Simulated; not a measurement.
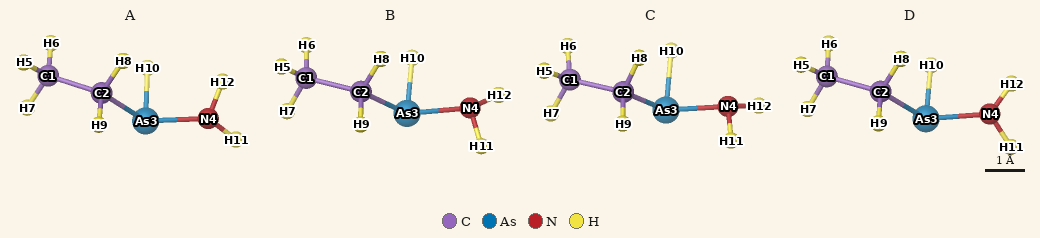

4 geometries from one relaxation of C2H8AsN, in shuffled order. A ball-and-stick model, seen from a free direction.

The run was meant to prepare an end point of a later path (hydrogen shift) calculation, from a guessed geometry; whether the relaxed structure still is that end point isn't judged here.

These are results of an electronic-structure code, RKS PBE-D4/def2-SVP, not measurements. (no spin polarisation; force threshold 0.02 eV/Å; at most 50 steps)

Order the frames from highest to lowest energy.

C, B, D, A. They are steps 0, 4, 11, 18, at +9.74 kcal/mol, +1.92 kcal/mol, +0.70 kcal/mol relative to the last. The largest moves after the best rigid fit, 1.17 Å, are those of H11 and H12. Largest moves by element: H 1.17 Å, N 0.34 Å, As 0.29 Å, C 0.11 Å. Among the contacts that change: C1–H5 1.168 → 1.110 Å, N4–H11 1.077 → 1.027 Å, As3–H10 1.610 → 1.561 Å, C2–As3 1.949 → 1.995 Å. Among the angles between lasting bonds that change: N4–As3–H10 91.3° → 101.0°, C1–C2–As3 108.2° → 112.7°, As3–C2–H9 109.7° → 105.3°. Among other motions, groups turn about As3–N4 by about 90°. Over 15 accepted moves (18 points after the start) the energy falls by 9.74 kcal/mol. Largest force component: 2.2 eV/Å at the start, 0.018 eV/Å at the end. The line search rejected the trial steps at points 6, 9, 13 of the run, counted from 0.

Timing: the PBE-D4/def2-SVP relaxation behind this (12 atoms in its input) took 44 s of wall time on 2 threads of Arm Neoverse V1, with a peak memory of 0.16 GiB. The command was `dft run input.yaml --threads 2 --pin off --max-ram 3072MiB --backend cpu --events-out ev --progress --plain --runs-dir out`. The host was shared, so the time is rough. The program was a development build.
